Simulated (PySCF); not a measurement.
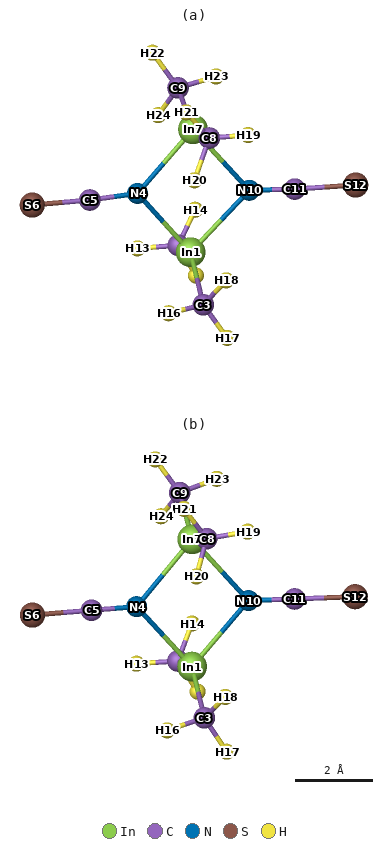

The structure of C$_{6}$H$_{12}$In$_{2}$N$_{2}$S$_{2}$ before (top) and after (bottom) a relaxation, at one scale.

The picture is a ball-and-stick view, seen from a free direction.

The start comes from GFN2-xTB. Its atoms were then displaced at random by about 0.03 Å.

All numbers below come from PySCF 2.14.0, density-fitted response routines, PBE0-D3(BJ)/def2-SVP geometry optimisation, gas phase. 

Q: Summarise the run.

A: The energy falls by 132.5 kJ/mol in 9 geometry steps. The atom that moves furthest after the best rigid fit is an H atom (0.36 Å). Largest moves by element: H 0.36 Å, C 0.26 Å, In 0.15 Å, N 0.11 Å, S 0.08 Å. Among the contacts that change: C–In 2.317 → 2.143 Å, C–In 2.267 → 2.142 Å, C–In 2.246 → 2.142 Å, C–H 1.003 → 1.100 Å. Among the angles between lasting bonds that change: C–In–C 157.3° → 145.0°, H–C–H 117.9° → 109.1°, In–C–H 103.0° → 109.6°.

The PBE0-D3(BJ)/def2-SVP geometry optimisation behind this (24 atoms in its input) needed 3.3 min on 2 threads of AMD EPYC 9R45, with a peak memory of 2.1 GiB. The host was shared with other jobs.
